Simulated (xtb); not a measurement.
**CH3B2BrF (SMILES F[B]CBBr) at GFN0-xTB**

What is the vertical doublet–quartet gap of CH3B2BrF at GFN0-xTB? 

Program for the calculation: xtb 6.7.1.

21 further runs of the same task are left out: 21 set aside as unsound or not needed.

## (1) Starting point

The species is CH3B2BrF (8 atoms), meant as a doublet with charge 0. As SMILES, `F[B]CBBr`. The shape is that of a GFN2-xTB optimisation. This is one conformer, not always the lowest.

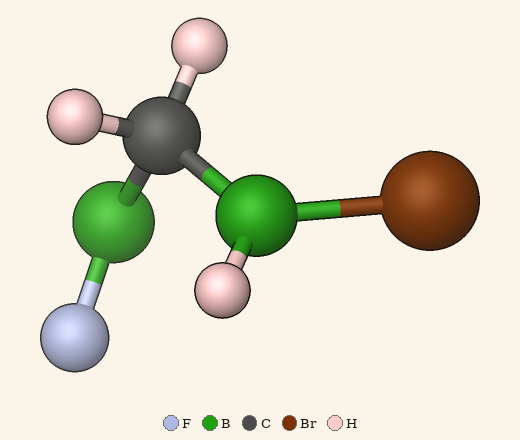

Viewed from a chosen angle; fluorine light blue, boron green, carbon dark grey, bromine brown, hydrogen pink.

## (2) Energy and gradient at GFN0-xTB

Contents of input.xyz:

```xyz
8

F     -1.626930    -1.229950     0.985480
B     -0.834190    -0.247470     1.322310
C      0.487100     0.110940     0.521180
B      0.123710     0.141880    -1.003210
Br    -0.279630     1.774020    -1.827200
H      1.143160    -0.732250     0.756980
H      0.967720     1.020280     0.880970
H      0.019060    -0.837450    -1.636510
```

Run with:

```
$ xtb input.xyz --grad --uhf 1 --json --gfn 0 > xtb.out
```

The log of the run:

```text
* xtb version 6.7.1
[...]
          :  # basis functions                  32          :
[...]
          :  # electrons                        27          :
[...]
 Zeroth order Hamiltonian       ...        0 min,  0.000 sec ( 13.537%)
[...]
         ::                     SUMMARY                     ::
         :::::::::::::::::::::::::::::::::::::::::::::::::::::
         :: total energy             -13.954338708729 Eh    ::
         :: gradient norm              0.052245541584 Eh/a0 ::
         :: HOMO-LUMO gap              1.531298879147 eV    ::
         ::.................................................::
         :: H0 energy                -13.996058427058 Eh    ::
         :: repulsion energy           0.124117347491 Eh    ::
         :: electrostat energy        -0.044903178699 Eh    ::
         :: -> Gsolv                   0.000000000000 Eh    ::
         ::    -> Gsasa                0.000000000000 Eh    ::
         ::    -> Gshift               0.000000000000 Eh    ::
         :: dispersion energy         -0.001974778136 Eh    ::
         :: short-range corr.         -0.035519672328 Eh    ::
         :: add. restraining           0.000000000000 Eh    ::
         :: total charge               0.000000000000 e     ::
         :::::::::::::::::::::::::::::::::::::::::::::::::::::
[...]
        14        1.0000           -0.3030172              -8.2455 (HOMO)
        15                         -0.2467430              -6.7142 (LUMO)
[...]
     #   Z          covCN         q      C6AA      α(0)
     1   9 F        0.722    -0.215    11.446     3.898
     2   5 B        1.626     0.184    49.719    13.999
     3   6 C        3.672    -0.156    26.547     7.468
     4   5 B        2.694     0.009    36.493     9.877
     5  35 Br       0.874    -0.212   186.372    22.025
     6   1 H        0.924     0.117     1.635     2.000
     7   1 H        0.925     0.135     1.494     1.912
     8   1 H        0.939     0.137     1.483     1.904
[...]
     #   Z sym  total        # sym  WBO       # sym  WBO       # sym  WBO
 ---------------------------------------------------------------------------
     1   9 F    1.204 --     2 B    1.157
     2   5 B    2.329 --     1 F    1.157     3 C    0.944     4 B    0.157
     3   6 C    3.876 --     7 H    0.972     4 B    0.961     6 H    0.950
                             2 B    0.944
     4   5 B    3.011 --     5 Br   0.989     3 C    0.961     8 H    0.881
                             2 B    0.157
     5  35 Br   1.072 --     4 B    0.989
     6   1 H    0.992 --     3 C    0.950
     7   1 H    1.004 --     3 C    0.972
     8   1 H    0.900 --     4 B    0.881
 ---------------------------------------------------------------------------
[...]
          | TOTAL ENERGY              -13.954338708729 Eh   |
          | GRADIENT NORM               0.052245541584 Eh/α |
          | HOMO-LUMO GAP               1.531298879147 eV   |
           -------------------------------------------------
[...]
```

Standard error:

```text
normal termination of xtb
```

Run time: 0.03 s. Hardware: 1 thread of Intel Xeon Platinum 8488C (Sapphire Rapids), shared host.

## (3) The quartet, same level

Contents of coord:

```
$coord
     -3.074452123937     -2.324268646983      1.862287301296  f
     -1.576390635902     -0.467650524061      2.498803751854  b
      0.920485595305      0.209646216266      0.984887461632  c
      0.233778018877      0.268114342562     -1.895792145486  b
     -0.528424116229      3.352411939609     -3.452907574916  br
      2.160259316627     -1.383751954757      1.430484881819  h
      1.828725765323      1.928049770433      1.664792024012  h
      0.036018179935     -1.582551143068     -3.092555700211  h
$end
```

Run with:

```
$ xtb coord --grad -c 0 --uhf 3 --gfn 0 --json -P 1 > out.txt 2> xtb.err
```

The log of the run:

```text
* xtb version 6.7.1
[...]
          :  # basis functions                  32          :
[...]
          :  # electrons                        27          :
[...]
 Zeroth order Hamiltonian       ...        0 min,  0.000 sec ( 14.383%)
[...]
         ::                     SUMMARY                     ::
         :::::::::::::::::::::::::::::::::::::::::::::::::::::
         :: total energy             -13.783471880249 Eh    ::
         :: gradient norm              0.095041735778 Eh/a0 ::
         :: HOMO-LUMO gap              0.600747758467 eV    ::
         ::.................................................::
         :: H0 energy                -13.825191598574 Eh    ::
         :: repulsion energy           0.124117347488 Eh    ::
         :: electrostat energy        -0.044903178699 Eh    ::
         :: -> Gsolv                   0.000000000000 Eh    ::
         ::    -> Gsasa                0.000000000000 Eh    ::
         ::    -> Gshift               0.000000000000 Eh    ::
         :: dispersion energy         -0.001974778136 Eh    ::
         :: short-range corr.         -0.035519672328 Eh    ::
         :: add. restraining           0.000000000000 Eh    ::
         :: total charge              -0.000000000000 e     ::
         :::::::::::::::::::::::::::::::::::::::::::::::::::::
[...]
        15        1.0000           -0.2467430              -6.7142 (HOMO)
        16        0.0000           -0.2246659              -6.1135 (LUMO)
[...]
     #   Z          covCN         q      C6AA      α(0)
     1   9 f        0.722    -0.215    11.446     3.898
     2   5 b        1.626     0.184    49.719    13.999
     3   6 c        3.672    -0.156    26.547     7.468
     4   5 b        2.694     0.009    36.493     9.877
     5  35 br       0.874    -0.212   186.372    22.025
     6   1 h        0.924     0.117     1.635     2.000
     7   1 h        0.925     0.135     1.494     1.912
     8   1 h        0.939     0.137     1.483     1.904
[...]
     #   Z sym  total        # sym  WBO       # sym  WBO       # sym  WBO
 ---------------------------------------------------------------------------
     1   9 f    1.153 --     2 b    1.085
     2   5 b    2.512 --     1 f    1.085     3 c    0.960     4 b    0.350
     3   6 c    3.891 --     7 h    0.972     2 b    0.960     6 h    0.958
                             4 b    0.874     5 br   0.106
     4   5 b    3.187 --     5 br   1.055     3 c    0.874     8 h    0.862
                             2 b    0.350
     5  35 br   1.313 --     4 b    1.055     3 c    0.106
     6   1 h    1.013 --     3 c    0.958
     7   1 h    1.004 --     3 c    0.972
     8   1 h    0.914 --     4 b    0.862
 ---------------------------------------------------------------------------
[...]
          | TOTAL ENERGY              -13.783471880249 Eh   |
          | GRADIENT NORM               0.095041735778 Eh/α |
          | HOMO-LUMO GAP               0.600747758467 eV   |
           -------------------------------------------------
[...]
```

Standard error:

```text
normal termination of xtb
```

It took 0.029 s on 1 thread of Intel Xeon Platinum 8488C (Sapphire Rapids), shared host.

## (4) Summary of results

Level: GFN0-xTB.

| quantity | value |
| --- | --- |
| doublet: total energy | -13.95434 Eh |
| doublet: dipole moment | 2.97 D |
| doublet: HOMO energy (partly filled) | -8.25 eV |
| doublet: LUMO energy | -6.71 eV |
| doublet: dispersion energy | -5.18 kJ/mol |
| doublet: largest force on an atom | 1.907 eV/Å |
| doublet: mean polarisability (D4 model) | 63.1 bohr³ |
| quartet: total energy | -13.78347 Eh |
| quartet: dipole moment | 7.60 D |
| quartet: HOMO energy (partly filled) | -6.71 eV |
| quartet: LUMO energy | -6.11 eV |
| quartet: dispersion energy | -5.18 kJ/mol |
| quartet: largest force on an atom | 3.409 eV/Å |
| quartet: mean polarisability (D4 model) | 63.1 bohr³ |
| vertical energy of the quartet above the doublet | 4.650 eV |

In words: The method runs without spin polarisation, so open shells lack the exchange term that lowers high spin: such gaps come out too high and can have the wrong sign. The largest force (doublet) is 1.91 eV/Å: the shape isn't a stationary point for this species at this level. At this shape the quartet lies 4.65 eV (449 kJ/mol) above the doublet.
